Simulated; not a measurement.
## Electronic structure of C$_{4}$H$_{7}$BCl$_{2}$O (SMILES CC(=O)[C@H](C)B(Cl)Cl) in real space

```xyz
15

C    -0.1849    1.3343   -0.8263
C     1.2160    1.5363   -0.2946
C     1.5683    0.8199    1.0286
C     2.5634    1.6515    1.8477
B     2.0954   -0.6151    0.6404
Cl    3.8092   -0.9532    0.4905
Cl    0.9623   -1.9250    0.2959
O     2.0303    2.2300   -0.8571
H    -0.2657    1.7547   -1.8369
H    -0.8987    1.8466   -0.1590
H    -0.4557    0.2677   -0.8266
H     0.6235    0.6673    1.5776
H     2.8674    1.1235    2.7634
H     3.4611    1.8617    1.2523
H     2.1174    2.6158    2.1355
```

Geometry: B3LYP-D3(BJ)/def2-SVP.

Computed with an electronic-structure code, isolated molecule in a Gaussian basis; Kohn-Sham density functional theory, functional PBE0.

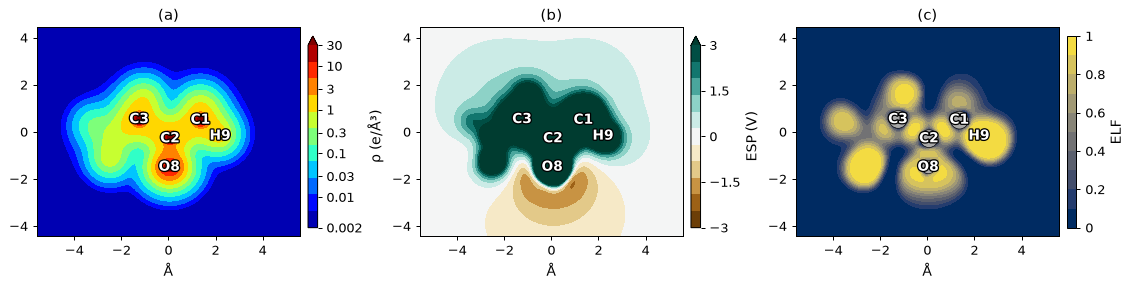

Figure 1. (a) electron density; (b) electrostatic potential; (c) electron localisation function on the plane of atoms C1, C2 and C3. Grey discs cover the atomic cores in the ELF map.

### Describe what can be read from this map.

Atoms in the plane: C, O and H. C–O (1.21 Å): ρ is about 3.3 e/Å³ halfway; the ELF peaks at about 0.85 between the atoms (a multiple bond). C–C (1.51 Å): ρ is about 1.7 e/Å³ halfway; the ELF peaks at about 0.95 between the atoms (a covalent bond). C–H (1.10 Å): the density is about 2 e/Å³ at the midpoint; the ELF climbs to about 1 towards the hydrogen, as it does in any bond to H: an ordinary covalent bond to hydrogen. The ELF also peaks beside O8, away from the bonds: lone-pair regions. In this plane, outside the dense part of the molecule, the potential is most negative (−2.0 V) near O8.

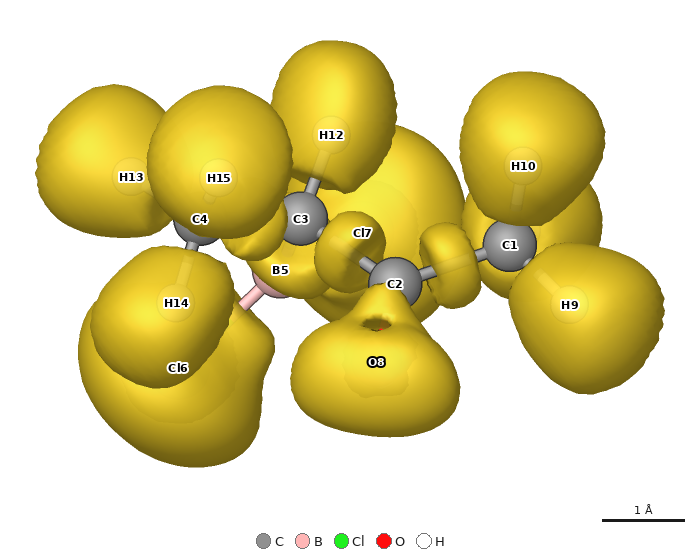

Figure 2. Isosurface of the electron localisation function at 0.75 (yellow), seen from one side. Only the valence region is drawn (cores and ρ < 0.01 e/Å³ removed).

### Identify the bonds, lone pairs and shells in this picture.

The surface consists of one region between bonded B–C atoms (shared pairs), three regions between bonded C–C atoms (shared pairs), seven regions around hydrogen nuclei, two regions on Cl in which the atom's valence shell and bonds are merged and one region on O in which the atom's valence shell and bonds are merged.

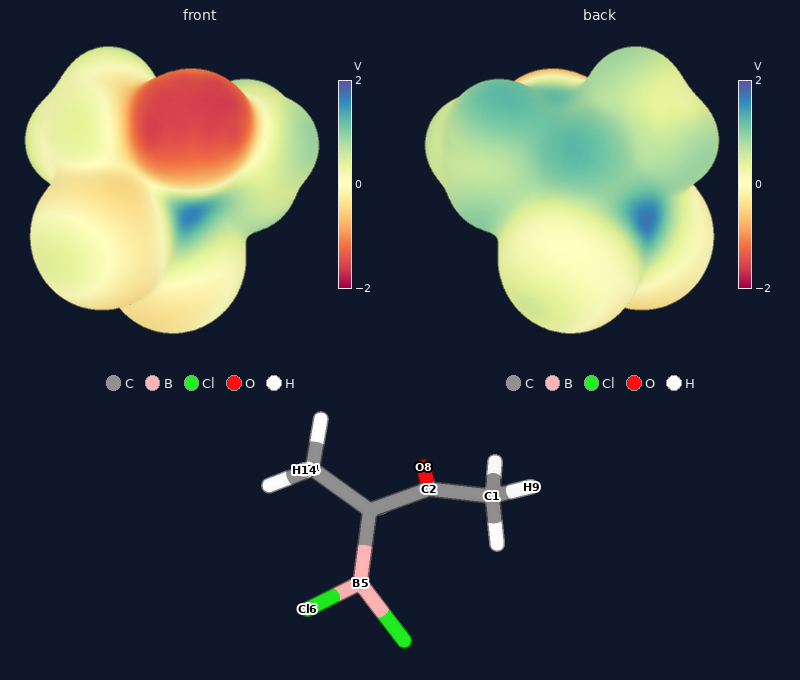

Figure 3. The molecular electrostatic potential painted on the density surface at 0.002 e/bohr³, seen from the front and from behind; red is negative and blue positive. The bare structure is drawn below in the same view.

### Where is the surface potential most negative and most positive?

The most negative region (about −1.6 V) lies over O8, the most positive (about +1.6 V) over B5. Cl6 shows a σ-hole: about +0.4 V at the tip opposite its bond, against about −0.2 V on its flanks. O8 is a likely acceptor of a hydrogen bond.

The run behind this (15 atoms in its input) took 9.6 s on 4 threads of Arm Neoverse V1. Command: `dft run input.yaml --threads 4 --pin off --max-ram 7830MiB --events-out events.jsonl --progress --plain --runs-dir runs`. The host was shared with other jobs. The program was a development build.
